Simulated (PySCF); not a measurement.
**C8H6ClN (SMILES Clc1ccc2cccn2c1): density, localisation and related maps**

```yaml
atoms:
  - { symbol: Cl, position_ang: [3.5154, -1.4741, 0.2947] }
  - { symbol: C, position_ang: [2.0180, -0.6272, 0.1261] }
  - { symbol: C, position_ang: [2.0332, 0.7611, -0.1499] }
  - { symbol: C, position_ang: [0.8468, 1.4211, -0.2806] }
  - { symbol: C, position_ang: [-0.3673, 0.7280, -0.1441] }
  - { symbol: C, position_ang: [-1.7029, 1.0964, -0.2192] }
  - { symbol: C, position_ang: [-2.4616, -0.0524, 0.0063] }
  - { symbol: C, position_ang: [-1.5955, -1.1057, 0.2164] }
  - { symbol: N, position_ang: [-0.3301, -0.6430, 0.1277] }
  - { symbol: C, position_ang: [0.8476, -1.3077, 0.2609] }
  - { symbol: H, position_ang: [2.9776, 1.2689, -0.2512] }
  - { symbol: H, position_ang: [0.8156, 2.4782, -0.4902] }
  - { symbol: H, position_ang: [-2.0709, 2.0830, -0.4154] }
  - { symbol: H, position_ang: [-3.5321, -0.1154, 0.0161] }
  - { symbol: H, position_ang: [-1.8034, -2.1375, 0.4196] }
  - { symbol: H, position_ang: [0.8021, -2.3649, 0.4713] }
```

Geometry: GFN2-xTB.

Method: PBE0/pcSseg-1, SCF density, gas phase, non-relativistic in PySCF.

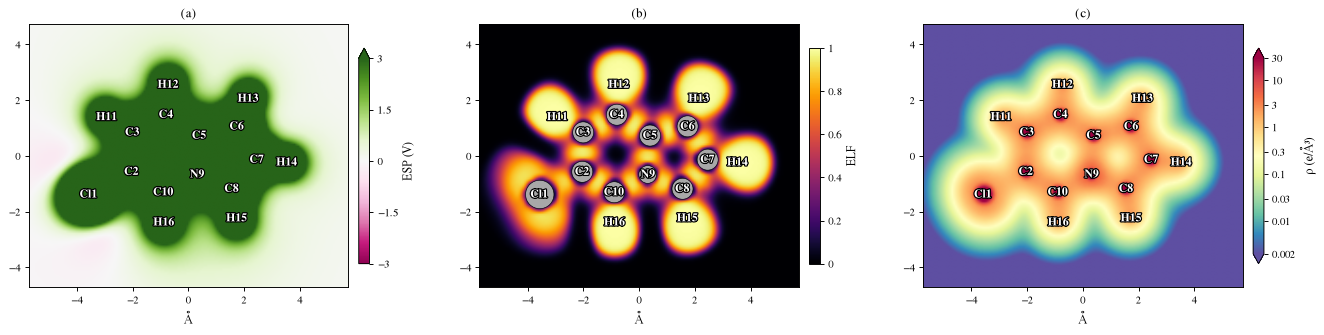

Figure 1. (a) electrostatic potential; (b) electron localisation function; (c) electron density on the molecular plane. Grey discs cover the atomic cores in the ELF map.

Q: What do the fields say about this system?

A: The plane passes through Cl, C, N and H nuclei.
C–N (1.35 Å): ρ at the midpoint is about 2.3 e/Å³; the ELF peaks at about 0.90 between the atoms (a covalent bond).
C–C (1.36 Å): ρ is about 2.2 e/Å³ halfway; the ELF peaks at about 0.95 between the atoms; a covalent bond.
C–Cl (1.73 Å): ρ at the midpoint is about 1.5 e/Å³; the ELF peaks at about 0.90 between the atoms (a shared electron pair).
C–H (1.07 Å): ρ at the midpoint is about 2 e/Å³; the ELF climbs to about 1 towards the hydrogen, as it does in any bond to H (an ordinary covalent bond to hydrogen).
C–N (1.40 Å): ρ is about 2.2 e/Å³ halfway; the ELF peaks at about 0.95 between the atoms (a covalent bond).
The ELF also peaks beside Cl1, away from the bonds: lone-pair regions.
In this plane, outside the dense part of the molecule, the potential is most negative (−0.4 V) near Cl1.

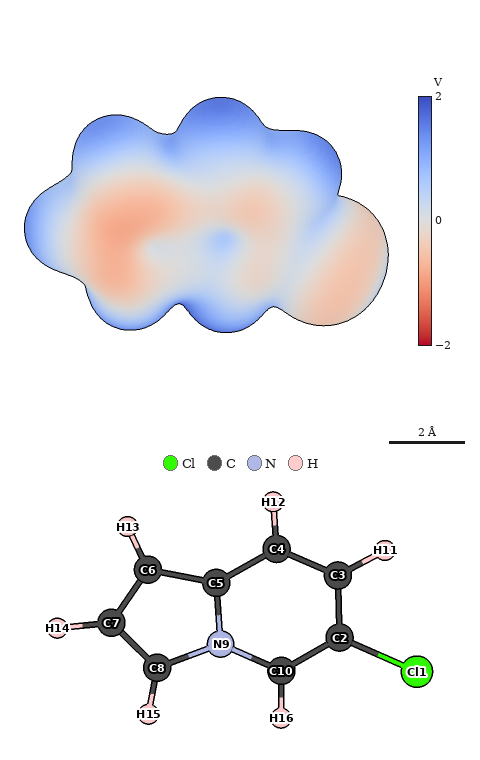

Figure 2. The electrostatic potential painted on the density surface at 0.004 e/bohr³, seen at a tilt; red is negative and blue positive. The bare structure is drawn below in the same view.

Q: Describe the electrostatic potential map.

A: The most negative region (about −0.8 V) lies over the π face of C6 and C7, the most positive (about +1.9 V) over H16. Cl1 shows a σ-hole: about +0.9 V at the tip opposite its bond, against about −0.4 V on its flanks.

Q: What dipole moment does the calculation give?

A: Its dipole moment is 0.89 D.

Timing: the PBE0/pcSseg-1 NMR shielding run behind this (16 atoms in its input) took 66 s on one thread of Intel Xeon, with a peak memory of 0.96 GiB. The host was shared with other jobs.
